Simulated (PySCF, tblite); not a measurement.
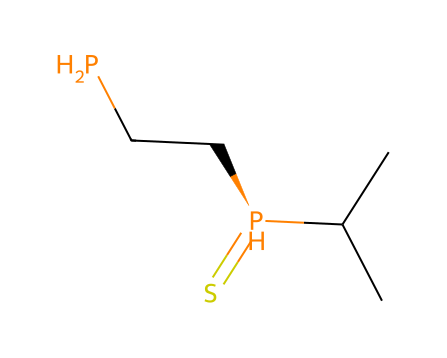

**Give its SMILES.**

CC(C)[P@@H](=S)CCP

**Give the formula, hydrogens included.**

C5H14P2S.

**An optimisation with GFN2-xTB gave a structure of which point group?**

C1.

The parts below concern this one geometry. Atoms keep their numbers from picture to picture. The computed structure is the end point of a GFN2-xTB optimisation. A GFN2-xTB frequency run at this geometry shows a minimum.

### Geometry

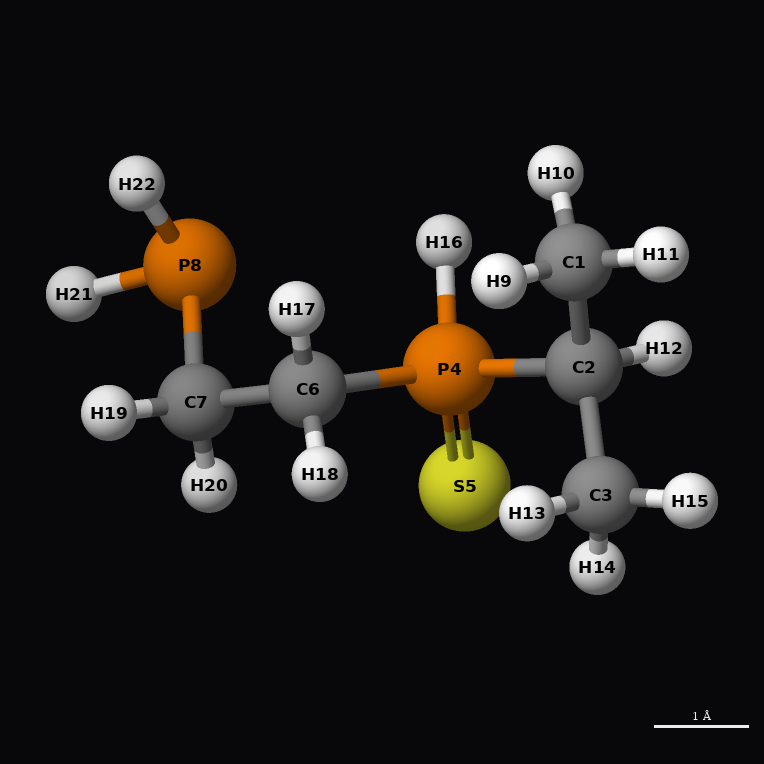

Atoms carry their numbers in the input. A GFN2-xTB frequency run at this geometry shows a minimum.

**Describe the coordination of atom 2.**

C2 has 4 neighbours (C1 at 1.52, C3 at 1.52, P4 at 1.86, H12 at 1.10 Å); the arrangement is tetrahedral.

**What is the geometry at P8?**

P8 has 3 neighbours (C7 at 1.86, H21 at 1.39, H22 at 1.40 Å); the arrangement is trigonal pyramidal.

**How are the neighbours of atom 7 arranged?**

C7 has 4 neighbours (C6 at 1.52, P8 at 1.86, H19 at 1.09, H20 at 1.10 Å); the arrangement is tetrahedral.

**How are the neighbours of atom 6 arranged?**

C6 has 4 neighbours (P4 at 1.84, C7 at 1.52, H17 at 1.09, H18 at 1.10 Å); the arrangement is tetrahedral.

**Which bond is the longest?**

P4–S5, 1.928 Å.

**What is the dihedral angle C3–C2–P4–S5?**

60° in size, that is gauche.

### Charges

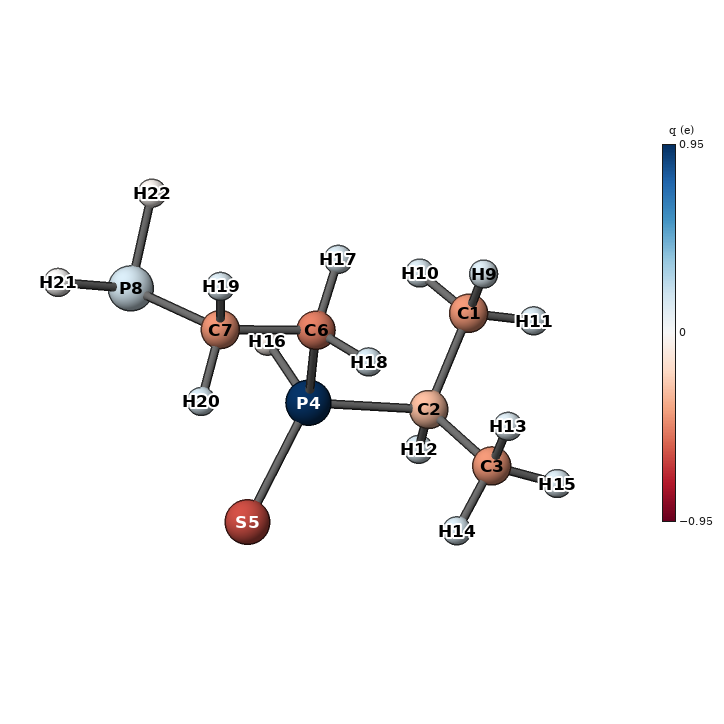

Atoms are coloured by their IAO charges. A GFN2-xTB frequency run at this geometry shows a minimum. Level of theory: PBE0/pcSseg-1, gas phase (PySCF 2.14.0).

Give the IAO charges atom by atom.

```
atom  value (e)
  C1      −0.42
  C2      −0.30
  C3      −0.42
  P4       0.93
  S5      −0.61
  C6      −0.48
  C7      −0.42
  P8       0.17
  H9       0.14
 H10       0.14
 H11       0.15
 H12       0.15
 H13       0.13
 H14       0.16
 H15       0.15
 H16      −0.05
 H17       0.15
 H18       0.16
 H19       0.15
 H20       0.17
 H21      −0.01
 H22      −0.03
```

### Dipole moment

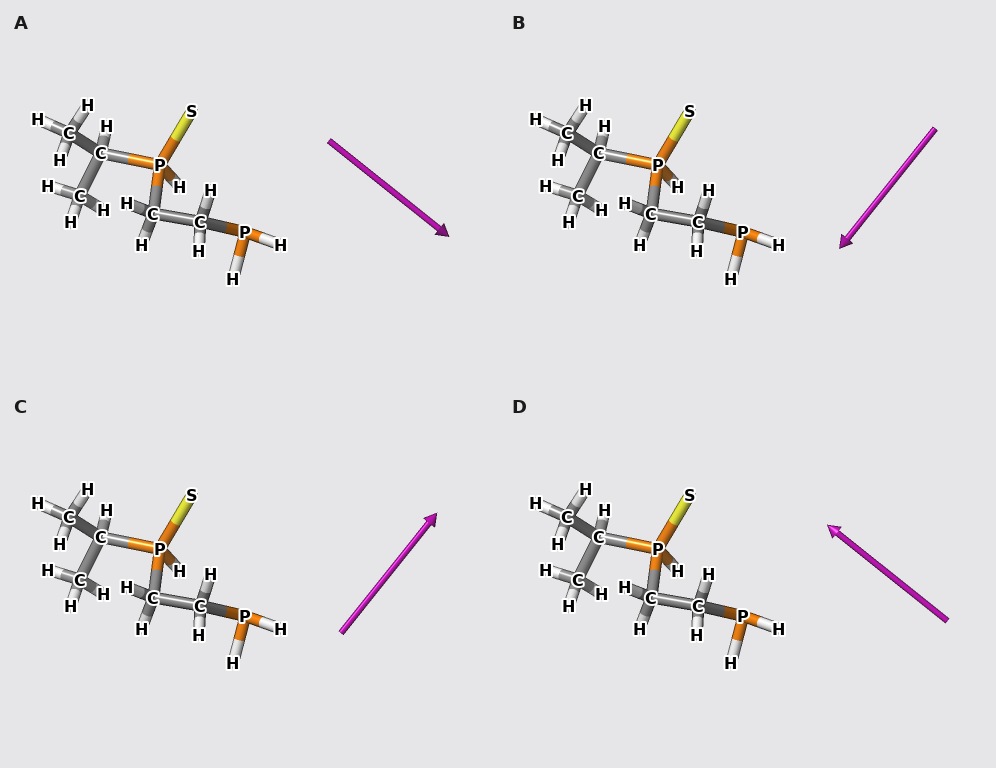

The same molecule four times, each with an arrow. A GFN2-xTB frequency run at this geometry shows a minimum. Properties computed with PBE0/pcSseg-1, gas phase (PySCF 2.14.0).

**Which arrow points along the dipole moment, from the negative to the positive end?**

B. The dipole moment is 4.77 D.

### NMR shielding

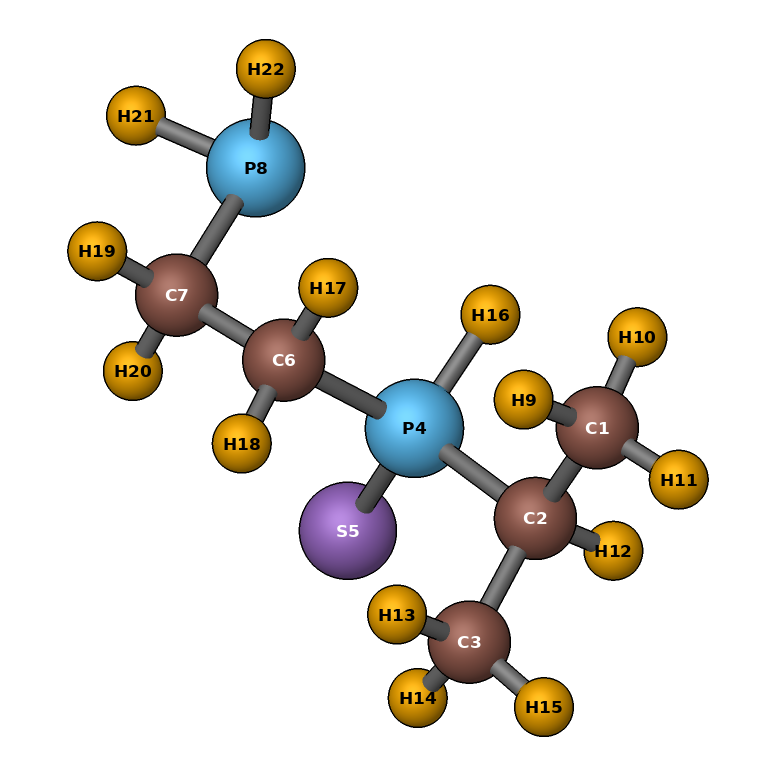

A GFN2-xTB frequency run at this geometry shows a minimum. Method: GIAO PBE0/pcSseg-1 NMR shielding, non-relativistic, gas phase (PySCF 2.14.0). Principal shieldings σ11 ≤ σ22 ≤ σ33, span Ω = σ33 − σ11, skew κ = 3(σiso − σ22)/Ω.

Give the shielding tensors of the S atoms.

```json
{"atom": "S5", "σ11": "687.3", "σ22": "874.4", "σ33": "881.1", "σiso": "814.3", "Ω": "193.8", "κ": "−0.93"}
```

Shieldings and span in ppm.

The geometry is semi-empirical. Around P such bond lengths and angles can be off by a tenth of an ångström or more and by several degrees, and values that hang on the shape move with them.

Timing: one of the runs behind this, the PBE0/pcSseg-1 NMR shielding run (22 atoms in its input), took 42 s on one thread (processor not recorded).
